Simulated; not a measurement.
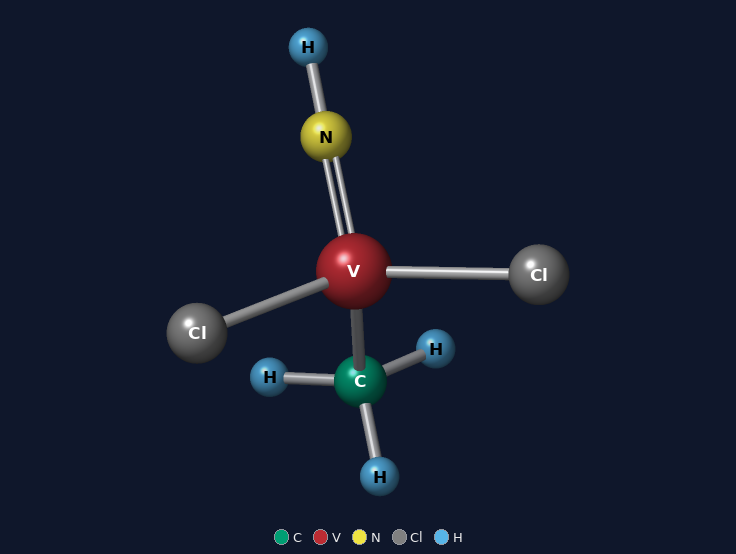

Starting geometry of the run.

Input file:

```yaml
crystal:
  periodic: [false, false, false]
  atoms:
    - {symbol: C, position_ang: [-1.232680, -0.087312, -0.276446]}
    - {symbol: V, position_ang: [0.746628, 0.137727, -0.222721]}
    - {symbol: N, position_ang: [1.058552, -0.158705, 1.312153]}
    - {symbol: Cl, position_ang: [1.597609, -1.386234, -1.481177]}
    - {symbol: Cl, position_ang: [1.169652, 2.192170, -0.702975]}
    - {symbol: H, position_ang: [-1.487041, -1.105311, 0.022485]}
    - {symbol: H, position_ang: [-1.521657, 0.103998, -1.314307]}
    - {symbol: H, position_ang: [-1.694956, 0.632478, 0.400729]}
    - {symbol: H, position_ang: [1.363884, -0.328801, 2.262270]}
basis:
  gaussian: {orbitals: def2-SVP}
magnetization: {spin_polarized: true, initial_magnetization: 0}
hamiltonian: {xc: {name: revPBE}}
md: {timestep: 0.5 fs, n_steps: 30, ensemble: nve, temperature: 700, initial_velocities: maxwell_boltzmann, seed: 505}
```

It was started with:

```sh
dft run in.yaml --threads 4 --pin off --events-out ev --progress --plain --max-ram 10444MiB
```

Output (its end):

```
mean field -53307.60549001 eV, -1959.0183685650 hartree, gradient 1.5e-5 eV, S^2 0.000000; 0 other end points of the search recorded, 0 dependent functions left out
the calculation of the forces begins
reference -53307.60559206 eV, -1959.0183723155 hartree; 37, 37 occupied and 78, 78 virtual orbitals, 1334 factors
1334 factors; their error is unknown
mean field -53307.60549001 eV, -1959.0183685650 hartree, gradient 1.6e-5 eV, S^2 0.000000; 1 other end points of the search recorded, 0 dependent functions left out
the calculation of the forces begins
reference -53307.60559206 eV, -1959.0183723155 hartree; 37, 37 occupied and 78, 78 virtual orbitals, 1334 factors
md step    30: t =    15.00 fs  T =   435.2 K  F+E_penalty+E_count = -53307.60549001 eV  E_kin = 0.393756 eV  conserved = -53307.21173402 eV  (29 SCF iters)
Total energy: -53307.60559206 eV, -1959.0183723155 hartree
Atom 0 at    -1.267663    -0.093811    -0.211617 Å, force     0.382186    -0.080809    -0.158703 eV/Å
Atom 1 at     0.763871     0.150326    -0.274223 Å, force    -0.574181    -0.565420     2.496539 eV/Å
Atom 2 at     1.001468    -0.073798     1.349173 Å, force     0.893695    -0.476617     0.363634 eV/Å
Atom 3 at     1.607660    -1.439989    -1.502001 Å, force     0.095398    -0.076073    -0.075500 eV/Å
Atom 4 at     1.172551     2.203054    -0.653340 Å, force     0.177825     0.724850    -0.347506 eV/Å
Atom 5 at    -1.254181    -1.164341     0.073430 Å, force    -0.296875    -0.020325     0.474392 eV/Å
Atom 6 at    -1.694409    -0.054321    -1.211403 Å, force    -0.104589     0.222918    -0.907374 eV/Å
Atom 7 at    -1.843525     0.590873     0.439825 Å, force     0.201190    -0.263804     0.327908 eV/Å
Atom 8 at     1.335567    -0.301244     2.371961 Å, force    -0.774650     0.535280    -2.173391 eV/Å
Dipole moment:    -0.148254    -0.089668     0.370621 e Å
```

Self-consistency was reached.

Run time: the run behind this (9 atoms in its input) needed 72 s (wall time) on 4 threads of Arm Neoverse V2. The host was shared, so the time is rough. The program was a development build.
